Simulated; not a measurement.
# What other settings do to the phonons of Y2N monolayer

Wanted: the effect of changed and faulty phonon settings on Y2N monolayer.

Calculated with an electronic-structure code; DFT LDA, scalar-relativistic, plane waves, PAW.

### 1. Set-up

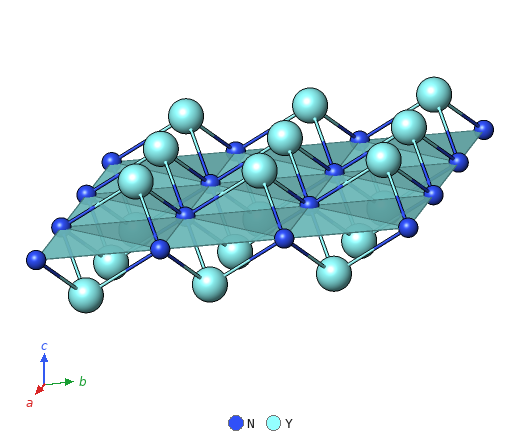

The starting structure, seen slightly off an axis (nitrogen blue, yttrium teal). 3×3×1 cells are drawn. Some periodic images of atoms are drawn too.

The cell holds 3 atoms: 1 N and 2 Y. Cell: a = 3.368 Å, b = 3.368 Å, c = 28.600 Å, α = 90.0°, β = 90.0°, γ = 120.0°. Vacuum lies along c.

### 2. Zone-centre response

The cell comes from relaxations at this level that are not shown. The zone centre comes first: it holds the modes that light can see, as far as symmetry allows. No field response is asked, since the mesh shows no gap.

File input.yaml:

```yaml
crystal:
  lattice:
    - [3.3684482557, 0.0, 0.0]
    - [-1.6842241279, 2.9171617608, 0.0]
    - [0.0, 0.0, 28.6]
  atoms:
    - { symbol: "N", position: [0.0, 0.0, 0.3496503497] }
    - { symbol: "Y", position: [0.3333333333, 0.6666666667, 0.3957803766] }
    - { symbol: "Y", position: [0.6666666667, 0.3333333333, 0.3035203227] }
  periodic: [true, true, false]
kpoints:
  mp_grid: { grid: [18, 18, 1] }
hamiltonian:
  xc: lda
scf:
  occupations: { method: methfessel_paxton, width: 0.15 }
output:
  eigenvalues: true
phonons:
  method: dfpt
```

On the command line:

```
$ dft run input.yaml --threads 8 --pin off --max-ram 14336MiB --backend cpu --events-out ev --progress --plain --runs-dir out
```

Numbers of over 12 decimals in the logs are rounded to 6 here.

The log of the run:

```text
Warning: crystal.symmetry: narrowed to the stabiliser of the run's FFT grids — unitary ops 12 → 6. A phonons.method: dfpt run fills in the rows of the dynamical matrix that it does not solve by its symmetry operations, which is exact only for operations that map its FFT grids onto themselves: filled in by any other, the frequencies could depend on the order in which like atoms are typed, or, by more than the grids' own error, on where the crystal sits among the grids' points. Excluded: 6 operations. The run can therefore solve more perturbations, solve them on more k-points, or both, and cost more. [rest of the remark cut]
Engine: dft, aarch64-unknown-linux-gnu
Pseudopotentials: kind: paw
Pseudopotential: N, paw, valence charge 5, recommended cutoff 420 eV (normal), N.paw
Pseudopotential: Y, paw, valence charge 11, recommended cutoff 420 eV (normal), Y.paw
Functional definition: SPW92
  exchange = slater_x
  correlation = pw_c
Crystal: 3 atoms, lattice volume = 281.032 Å³
Basis set: ecut = 420 eV, 5555 PW (Γ), exchange–correlation on 48×48×384 points (8 copies of the dense FFT grid, shifted against one another)
Bands: 18, of which v1, the nominal top of the filled ones, is band 14 counted from 1 (13 counted from 0)
Symmetry: 12 space group operations
k-points: 91 of 324 (irreducible under 2 space group operations, time reversal used)
Non-local potential: N, projectors of the file, l = 0: 2, l = 1: 2, l = 2: 1
Non-local potential: Y, projectors of the file, l = 0: 3, l = 1: 2, l = 2: 2, l = 3: 1
PAW form: soft (Blöchl's): semilocal exchange-correlation on the pseudo side does not see the compensation charge
PAW frozen core: N, regenerated for the run's functional, and the local potential with it (the file was generated under x = pbe(κ = 0.804, μ = 0.219515), c = pbe(β = 0.066725))
PAW frozen core: Y, regenerated for the run's functional, and the local potential with it (the file was generated under x = pbe(κ = 0.804, μ = 0.219515), c = pbe(β = 0.066725))
PAW one-centre angular grid: N, 110 points (default); XC on 64 Gauss nodes
PAW one-centre angular grid: Y, 590 points (default); XC on 64 Gauss nodes
Initial density: superposition of atomic densities (neutral atoms: chi_scale 0, normalization atom), corrected by the library's trained network
Initial wavefunctions: pseudopotential atomic-orbital guess
Functional: x = slater, c = lda
SCF iter   1: F=—  HF=-7867.367968 eV  |F-HF|=—  |Δ(HF+E_count)|=         —  Δρ=4.34e-3  dr2=6.45e-2  ethr=1.77e-3  ⟨swp⟩=9.2  Hψ=11873  notcnv=0
preconditioner: auto → LDOS  [metal: Δε(μ)=0.046 eV  Ē_g=6.416 eV  σ=0.150 eV  W_gap=0.26  n_scr=16 (ndim 8)  ℏωp=7.3 eV  f_vac=0.713  D(μ)=2.86/eV (n_scr^D=12)  β→1.0]
SCF iter   2: F=—  HF=-7867.367649 eV  |F-HF|=—  |Δ(HF+E_count)|=   3.19e-4  S|Δr|=    0.00e0  Δρ=3.43e-3  dr2=3.73e-2  ethr=2.39e-4  ⟨swp⟩=3.8  Hψ=4204  notcnv=0
SCF iter   3: F=—  HF=-7867.360948 eV  |F-HF|=—  |Δ(HF+E_count)|=   6.70e-3  S|Δr|=    0.00e0  Δρ=8.72e-4  dr2=2.80e-3  ethr=1.38e-4  ⟨swp⟩=2.4  Hψ=2392  notcnv=0
SCF iter   4: F=—  HF=-7867.360854 eV  |F-HF|=—  |Δ(HF+E_count)|=   9.40e-5  S|Δr|=    0.00e0  Δρ=3.08e-4  dr2=3.57e-4  ethr=1.04e-5  ⟨swp⟩=3.3  Hψ=3296  notcnv=0
SCF iter   5: F=—  HF=-7867.360790 eV  |F-HF|=—  |Δ(HF+E_count)|=   6.46e-5  S|Δr|=    0.00e0  Δρ=6.59e-5  dr2=2.97e-5  ethr=1.32e-6  ⟨swp⟩=3.2  Hψ=3408  notcnv=0
SCF iter   6: F=—  HF=-7867.360791 eV  |F-HF|=—  |Δ(HF+E_count)|=   1.45e-6  S|Δr|=    0.00e0  Δρ=2.22e-5  dr2=3.27e-6  ethr=1.10e-7  ⟨swp⟩=3.3  Hψ=3237  notcnv=0
SCF iter   7: F=—  HF=-7867.360790 eV  |F-HF|=—  |Δ(HF+E_count)|=   7.94e-7  S|Δr|=    0.00e0  Δρ=6.52e-6  dr2=3.49e-7  ethr=1.21e-8  ⟨swp⟩=3.6  Hψ=3369  notcnv=0
SCF iter   8: F=—  HF=-7867.360790 eV  |F-HF|=—  |Δ(HF+E_count)|=   2.46e-7  S|Δr|=    0.00e0  Δρ=1.78e-6  dr2=1.37e-8  ethr=1.29e-9  ⟨swp⟩=2.9  Hψ=2854  notcnv=0
SCF iter   9: F=—  HF=-7867.360790 eV  |F-HF|=—  |Δ(HF+E_count)|=   1.05e-8  S|Δr|=    0.00e0  Δρ=4.72e-7  dr2=5.48e-10  ethr=5.08e-11  ⟨swp⟩=3.3  Hψ=3421  notcnv=0
SCF iter  10: F=—  HF=-7867.360790 eV  |F-HF|=—  |Δ(HF+E_count)|=   1.08e-9  S|Δr|=    0.00e0  Δρ=7.21e-8  dr2=1.60e-11  ethr=2.03e-12  ⟨swp⟩=3.7  Hψ=4078  notcnv=0
SCF iter  11: F=-7867.360790 eV  HF=-7867.360790 eV  |F-HF|=7.28e-12  |Δ(HF+E_count)|=  3.33e-10  S|Δr|=    0.00e0  Δρ=2.17e-8  dr2=1.39e-12  ethr=1.00e-12  ⟨swp⟩=12.6  Hψ=11613  notcnv=0
SCF 1 converged in 11 iterations: F = -7867.360790 eV  dr2 = 1.39e-12
  greatest PAW one-centre occupation: 0.992 electrons in one spin orbital (limit 2), on the Y atom at site 2 (counted from 0), in its partial waves of l = 0
DFPT response loops at Γ: preconditioner auto → none (partly filled bands, converged f_vac=0.707); β = 0.50; Broyden in place of MSR1
SCF converged after 11 iterations
Stability not checked: this state was not tested for a lower state beside it, because cold or Methfessel-Paxton smearing, or corrected tetrahedra, fill the levels in a way that the test cannot read (fill_not_monotonic; see scf.lower_state_search)
Free energy (F): -7867.360790 eV
Harris-Foulkes:  -7867.360790 eV  (|F-HF|=7.28e-12)
Internal energy: -7867.361734 eV  (E = F + TS)
E sigma→0 (E₀):  -7867.361026 eV
Entropy (-TS):   0.000944 eV (0.315 meV/atom)
Fermi energy:    -4.167377 eV
--- Per-component energies (eV) ---
  E_band       = -604.851533
  E_kinetic    = 746.713873
  E_local      = -39173.999426  (includes V_loc(G=0)·N_el)
  E_nonlocal   = 155.404945
  E_hartree    = 19137.951329
  E_xc         = -404.856528
  E_vxc        = -475.684725  (∫ρ·V_xc dr)
  E_paw        = -5566.718181  (= ΣΔE_a)
  E_vpaw       = -133.188928  (= ΣTr[D̂ρ^β])
  E_aug_tail   = 0.000092  (compensation charges beyond the density's cutoff)
  E_ewald      = 17237.402947
  E_core_change = 0.739216  (= ΣΔE_core)
  E_smearing   = 0.000944  (= −TS)
  E_closure    = 0.000000  (closes the sum)
  Σ components = -7867.360790   (vs F -7867.360790, Δ=0.00e0)
--- Band table (eV; the first three rows and the last of 91) ---
  k-point 0: bands = [... 10 lower, -7.8027, -7.8027, -5.8674, -4.7519, -3.3933, -2.4253, -2.4253, -1.9095]
  k-point 1: bands = [... 10 lower, -7.8958, -7.7926, -5.7452, -4.7549, -3.3435, -2.7868, -2.3569, -1.7153]
  k-point 2: bands = [... 10 lower, -8.1031, -7.7666, -5.4604, -4.7546, -3.3686, -3.1544, -2.1592, -1.6989]
  k-point 90: bands = [... 10 lower, -8.1209, -7.8752, -4.3801, -3.9498, -3.6402, -3.1733, -1.3579, -1.1771]
--- Phonons (Γ-DFPT): 6 representative perturbations + reference, on 91 of 324 k-points (Σ response iterations 27) ---
  ASR residual: 6.408e-5 → 0.000e0 eV/Å²; symmetrization residual: 1.301e-5 eV/Å²
  The last average, over the group as it would stand without the narrowing to the FFT grids, took up to 3.067e-7 eV/Å² of the zone centre's force constants
  ASR residual per site (eV/Å²): 6.41e-5 1.01e-5 1.06e-5
  Γ frequencies (cm⁻¹): 0.00 0.00 0.00 137.52 137.52 202.50 336.71 429.21 429.21
  non-analytic LO–TO correction: not included (Born effective charges unavailable; polar crystals: no LO–TO splitting at Γ)
```

It took 46 s on 8 threads of Arm Neoverse V2, shared host; peak memory 1.8 GiB; 5.5 min of CPU time.

This step gave:

| Item | Value |
| --- | --- |
| gap on the k-mesh | 0 eV |
| sum-rule residual before enforcement | 6.41e-5 eV/Å² |
| point group | -3m |
| area per atom | 3.275 Å² |
| highest optical mode at the zone centre (no LO-TO term) | 429.2 cm⁻¹ |
| lowest optical zone-centre mode | 137.5 cm⁻¹ |

Patterns of degenerate modes are one choice out of their space. Modes at Γ, with each element's share of the kinetic energy:

| mode | frequency (cm⁻¹) | symmetry | N % | Y % |
| --- | --- | --- | --- | --- |
| 1 | 0.0 | acoustic | 7 | 93 |
| 2 | 0.0 | acoustic | 7 | 93 |
| 3 | 0.0 | acoustic | 7 | 93 |
| 4 | 137.5 | Eg | 0 | 100 |
| 5 | 137.5 | Eg | 0 | 100 |
| 6 | 202.5 | A1g | 0 | 100 |
| 7 | 336.7 | A2u | 93 | 7 |
| 8 | 429.2 | Eu | 93 | 7 |
| 9 | 429.2 | Eu | 93 | 7 |

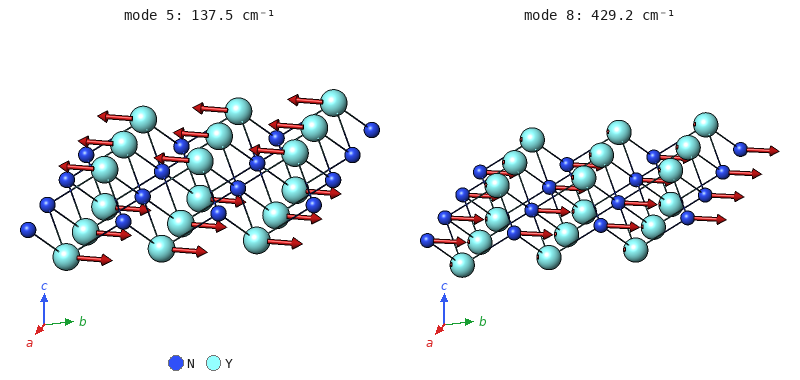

Displacement patterns of modes 5 and 8 at Γ; arrows are exaggerated. 3×3×1 cells are drawn. Some periodic images of atoms are drawn too.

Before it was imposed, the acoustic sum rule was missed by 6.4e-5 eV/Å². Small misses are needed for a sound result but don't prove that mesh and cutoff are converged. The lowest optical mode is real, 138 cm⁻¹.

### 3. Response at finite wavevector

Stability and thermal properties need the whole zone. Linear response on a 6×6×1 q mesh gives force constants as far as a supercell of that size would.

Changes to input.yaml since step 2:

```diff
@@ -20 +20,10 @@
   method: dfpt
+  qmesh: [6, 6, 1]
+  temperatures: { t_max: 1000, t_step: 50 }
+  qpath:
+    path:
+      - [0.0, 0.0, 0.0]
+      - [0.5, 0.0, 0.0]
+      - [0.33333333, 0.33333333, 0.0]
+      - [0.0, 0.0, 0.0]
+    npoints: 10
```

The log of the run:

```text
[...]
Crystal: 3 atoms, lattice volume = 281.032 Å³
Basis set: ecut = 420 eV, 5555 PW (Γ), exchange–correlation on 48×48×384 points (8 copies of the dense FFT grid, shifted against one another)
Bands: 18, of which v1, the nominal top of the filled ones, is band 14 counted from 1 (13 counted from 0)
Symmetry: 12 space group operations
k-points: 37 of 324 (irreducible under 6 space group operations, time reversal used)
[...]
SCF iter   1: F=—  HF=-7867.367915 eV  |F-HF|=—  |Δ(HF+E_count)|=         —  Δρ=4.34e-3  dr2=6.48e-2  ethr=1.77e-3  ⟨swp⟩=9.2  Hψ=4860  notcnv=0
[...]
SCF iter  11: F=-7867.360790 eV  HF=-7867.360790 eV  |F-HF|=1.27e-11  |Δ(HF+E_count)|=  5.09e-11  S|Δr|=    0.00e0  Δρ=2.23e-8  dr2=1.36e-12  ethr=1.00e-12  ⟨swp⟩=12.3  Hψ=4665  notcnv=0
SCF 1 converged in 11 iterations: F = -7867.360790 eV  dr2 = 1.36e-12
[...]
phonons: the bands overlap, so this run is a metal and interpolates without the dipole-dipole term. If the crystal is really an insulator or semiconductor, its LO-TO splitting is missing
NSCF: frozen V_eff on 37 k-points
WARN: eigensolver did not converge in 4 slots of this pass, the one above among them; of largest residual over every band (k=18): 1 band(s) unlocked (lowest unlocked band 17, counted from 0; max residual 6.33e-4 eV among the unlocked bands, 6.33e-4 eV over every band); of lowest unlocked band (k=13): band 17
[...]
DFPT response loops at q = (0, 0, 0) (fractional): preconditioner auto → none (partly filled bands, converged f_vac=0.707); β = 0.50; Broyden in place of MSR1
[...]
SCF converged after 11 iterations
[...]
Free energy (F): -7867.360790 eV
[...]
Internal energy: -7867.361734 eV  (E = F + TS)
E sigma→0 (E₀):  -7867.361026 eV
Entropy (-TS):   0.000944 eV (0.315 meV/atom)
Fermi energy:    -4.167376 eV
[...]
--- Band table (eV; the first three rows and the last of 37) ---
  k-point 0: bands = [... 10 lower, -7.8027, -7.8027, -5.8674, -4.7519, -3.3933, -2.4253, -2.4253, -1.9095]
  k-point 1: bands = [... 10 lower, -7.8958, -7.7926, -5.7452, -4.7549, -3.3435, -2.7868, -2.3569, -1.7153]
  k-point 2: bands = [... 10 lower, -8.1031, -7.7666, -5.4604, -4.7546, -3.3686, -3.1544, -2.1592, -1.6989]
  k-point 36: bands = [... 10 lower, -8.3589, -7.7555, -3.7762, -3.7762, -3.7749, -2.8094, -1.3330, -1.3330]
--- Phonons (Γ-DFPT): 6 representative perturbations + reference (Σ response iterations 25) ---
  ASR residual: 6.452e-5 → 0.000e0 eV/Å²; symmetrization residual: 1.646e-6 eV/Å²
[...]
ASR residual per site (eV/Å²): 6.45e-5 2.26e-5 2.29e-5
  Γ frequencies (cm⁻¹): 0.00 0.00 0.00 137.52 137.52 202.50 336.71 429.21 429.21
--- Phonons (arbitrary-q DFPT): 7 irreducible q on the 6×6×1 mesh ---
  q = [0.0000, 0.0000, 0.0000] (star 1, of the zone-centre solve; hermiticity 3.74e-7, symmetrization 6.19e-11, taken by the last average 3.05e-8): -0.00 0.00 0.00 137.52 137.52 202.50 336.71 429.21 429.21
  q = [0.0000, 0.1667, 0.0000] (star 6, 9 solved perturbations on 171 of 324 k-point pairs; hermiticity 5.21e-7, symmetrization 1.74e-10, taken by the last average 6.39e-8): 35.82 64.79 102.18 141.05 153.08 204.06 338.47 424.03 430.27
[...]
q = [0.1667, 0.1667, 0.0000] (star 6, 6 solved perturbations in 1485 linear systems a pass and spin channel, the states on 324 of 324 k-point pairs; hermiticity 5.08e-7, symmetrization 1.25e-10, taken by the last average 1.46e-7): 81.33 104.69 138.01 156.63 176.33 202.58 378.02 424.74 438.23
[...]
sum rule: each row above includes the acoustic sum rule's correction from the zone centre's row sums; it moved no ω² by more than (1.12 cm⁻¹)²
  mesh force constants: q→R imaginary residual 1.62e-18; ASR residual 6.452e-5 → 0.000e0 eV/Å²; symmetrization residual 3.553e-15 eV/Å²
  interpolated dispersion: 31 rows × 9 modes
  density of states and harmonic sums: on the 24×24×1 q-mesh, interpolated from the force constants of a 6×6×1 supercell (no non-analytic term)
  largest difference from the sums on the solved wave vectors: F 2.65e-2 eV, S 3.32e-5 and C_V 6.73e-6 eV/K
  zero-point energy: 0.131663 eV/cell   skipped modes (ω ≤ 0): 3   left out of the sums: 5.79e-4 of the cell's modes: C_V's classical limit lies that fraction below 3 k_B per atom; for a crystal, a wire or a layer, F and S can be off by more, and a phonons.interpolated_qmesh denser along its periods is the remedy for the sampling
```

The job ended after 12 min (8 threads; peak memory 3.5 GiB; 1.6 h of CPU time).

This step gave:

| Property | Result |
| --- | --- |
| sum-rule residual before enforcement | 6.45e-5 eV/Å² |
| lowest frequency on the path | 0 cm⁻¹ |
| highest frequency on the path or at a solved wavevector | 448 cm⁻¹ |
| mean frequency | 236.1 cm⁻¹ |
| lowest mode on the q mesh (acoustic modes at Γ apart) | 35.82 cm⁻¹ |
| zero-point energy per atom | 43.89 meV |
| heat capacity at 300 K | 21.93 J/(mol atoms K) |
| vibrational entropy at 300 K | 27.90 J/(mol atoms K) |
| edges of the widest gap between branches, on path and mesh | 219.5, 333 cm⁻¹ |

Frequencies (cm⁻¹) solved at each irreducible wavevector; negative means imaginary. Frequencies by wavevector, by row:

| q in reciprocal lattice units | star | mode 1 | mode 2 | mode 3 | mode 4 | mode 5 | mode 6 | mode 7 | mode 8 | mode 9 |
| --- | --- | --- | --- | --- | --- | --- | --- | --- | --- | --- |
| 0 0 0 | 1 | 0 | 0 | 0 | 137.5 | 137.5 | 202.5 | 336.7 | 429.2 | 429.2 |
| 0 0.1667 0 | 6 | 35.8 | 64.8 | 102.2 | 141.1 | 153.1 | 204.1 | 338.5 | 424 | 430.3 |
| 0 0.3333 0 | 6 | 99.8 | 111.4 | 146.9 | 148.3 | 187.7 | 207.1 | 379.4 | 431.4 | 432.9 |
| 0 -0.5 0 | 3 | 117.5 | 134 | 136.1 | 145.7 | 177.2 | 211.4 | 384.8 | 431.2 | 443.2 |
| 0.1667 0.1667 0 | 6 | 81.3 | 104.7 | 138 | 156.6 | 176.3 | 202.6 | 378 | 424.7 | 438.2 |
| 0.1667 0.3333 0 | 12 | 127.3 | 133.1 | 141.8 | 163.1 | 186.3 | 209.6 | 391.8 | 434.3 | 444.9 |
| 0.3333 0.3333 0 | 2 | 137.6 | 137.6 | 164.9 | 176.6 | 176.6 | 219.5 | 394.8 | 441.7 | 441.7 |

Symmetry leaves 7 wavevectors to solve. The lowest mode among them, the acoustic zeros apart, lies at q = (0, 0.167, 0) and is real, 35.8 cm⁻¹.

### 4. Test: another q mesh

The change under test: another q mesh. The response couples k to k + q. Against the base run the input also has a cap on SCF iterations.

Changes to input.yaml since step 3:

```diff
@@ -16,2 +16,3 @@
   occupations: { method: methfessel_paxton, width: 0.15 }
+  max_iter: 90
 output:
@@ -20,3 +21,3 @@
   method: dfpt
-  qmesh: [6, 6, 1]
+  qmesh: [5, 5, 3]
   temperatures: { t_max: 1000, t_step: 50 }
```

The log of the run:

```text
Error: invalid value for `phonons.qmesh`: entry 3 is 3, along the vector that a slab does not repeat; type 1
```

Elapsed: 0.09 s, on 8 threads; peak memory 0.098 GiB.

The program refused the input before any cycle.

The program's message: “Error: invalid value for `phonons.qmesh`: entry 3 is 3, along the vector that a slab does not repeat; type 1”

The fault put into the input: a q mesh that the k mesh doesn't hold.

### 5. Test: cold smearing 0.2 eV

The change under test: cold smearing 0.2 eV. Smearing changes how the states near the Fermi level or the gap screen a displacement. Against the base run the input also has a 2×2×1 q mesh.

Changes to input.yaml since step 4:

```diff
@@ -15,4 +15,3 @@
 scf:
-  occupations: { method: methfessel_paxton, width: 0.15 }
-  max_iter: 90
+  occupations: { method: cold, width: 0.2 }
 output:
@@ -21,3 +20,3 @@
   method: dfpt
-  qmesh: [5, 5, 3]
+  qmesh: [2, 2, 1]
   temperatures: { t_max: 1000, t_step: 50 }
```

The log of the run:

```text
[...]
Crystal: 3 atoms, lattice volume = 281.032 Å³
Basis set: ecut = 420 eV, 5555 PW (Γ), exchange–correlation on 48×48×384 points (8 copies of the dense FFT grid, shifted against one another)
Bands: 18, of which v1, the nominal top of the filled ones, is band 14 counted from 1 (13 counted from 0)
Symmetry: 12 space group operations
k-points: 37 of 324 (irreducible under 6 space group operations, time reversal used)
[...]
SCF iter   1: F=—  HF=-7867.369936 eV  |F-HF|=—  |Δ(HF+E_count)|=         —  Δρ=4.33e-3  dr2=6.42e-2  ethr=1.77e-3  ⟨swp⟩=9.1  Hψ=4839  notcnv=0
[...]
SCF iter  11: F=-7867.362740 eV  HF=-7867.362740 eV  |F-HF|=7.28e-12  |Δ(HF+E_count)|=  4.67e-10  S|Δr|=    0.00e0  Δρ=1.92e-8  dr2=1.16e-12  ethr=1.00e-12  ⟨swp⟩=12.6  Hψ=4732  notcnv=0
SCF 1 converged in 11 iterations: F = -7867.362740 eV  dr2 = 1.16e-12
[...]
SCF converged after 11 iterations
[...]
Free energy (F): -7867.362740 eV
[...]
Internal energy: -7867.356950 eV  (E = F + TS)
E sigma→0 (E₀):  -7867.360810 eV
Entropy (-TS):   -0.005790 eV (-1.930 meV/atom)
Fermi energy:    -4.160126 eV
[...]
--- Band table (eV; the first three rows and the last of 37) ---
  k-point 0: bands = [... 10 lower, -7.7956, -7.7956, -5.8596, -4.7456, -3.3859, -2.4162, -2.4162, -1.9018]
  k-point 1: bands = [... 10 lower, -7.8887, -7.7855, -5.7375, -4.7485, -3.3361, -2.7779, -2.3478, -1.7076]
  k-point 2: bands = [... 10 lower, -8.0960, -7.7595, -5.4527, -4.7480, -3.3601, -3.1467, -2.1502, -1.6914]
  k-point 36: bands = [... 10 lower, -8.3521, -7.7475, -3.7672, -3.7672, -3.7664, -2.8011, -1.3254, -1.3254]
[...]
ASR residual: 4.665e-5 → 0.000e0 eV/Å²; symmetrization residual: 1.829e-6 eV/Å²
[...]
ASR residual per site (eV/Å²): 4.66e-5 5.10e-6 5.47e-6
  Γ frequencies (cm⁻¹): 0.00 0.00 0.00 136.87 136.87 200.83 332.51 423.28 423.28
--- Phonons (arbitrary-q DFPT): 2 irreducible q on the 2×2×1 mesh ---
[...]
interpolated dispersion: 31 rows × 9 modes
[...]
```

Elapsed: 1.7 min, on 8 threads; peak memory 1.6 GiB.

This step gave:

* sum-rule residual before enforcement: 4.66e-5 eV/Å²
* highest frequency on the path or at a solved wavevector: 444.7 cm⁻¹
* mean frequency: 233.3 cm⁻¹
* highest optical mode at the zone centre (no LO-TO term): 423.3 cm⁻¹
* lowest optical zone-centre mode: 136.9 cm⁻¹
* lowest mode on the q mesh (acoustic modes at Γ apart): 120.1 cm⁻¹
* zero-point energy per atom: 43.38 meV
* heat capacity at 300 K: 21.97 J/(mol atoms K)
* vibrational entropy at 300 K: 28.08 J/(mol atoms K)
* edges of the widest gap between branches, on path and mesh: 212.3, 332.5 cm⁻¹

Frequencies (cm⁻¹) solved at each irreducible wavevector; negative means imaginary. Frequencies by wavevector, by row:

| q in reciprocal lattice units | star | mode 1 | mode 2 | mode 3 | mode 4 | mode 5 | mode 6 | mode 7 | mode 8 | mode 9 |
| --- | --- | --- | --- | --- | --- | --- | --- | --- | --- | --- |
| 0 0 0 | 1 | 0 | 0 | 0 | 136.9 | 136.9 | 200.8 | 332.5 | 423.3 | 423.3 |
| 0 -0.5 0 | 3 | 120.1 | 133.8 | 135.6 | 146.2 | 180.5 | 212.3 | 388.7 | 431.2 | 444.7 |

(Part 1 of 2 ends here.)

[Logs are printed without paths, hosts, clocks, repeated set-up lines and the standing remarks that a program may print on its own settings, such as how far it seeks lower states.]

[Hosts, paths, dates, database ids (printed as entryN), source tags and the programs' standing remarks are cut or masked in the printed files.]
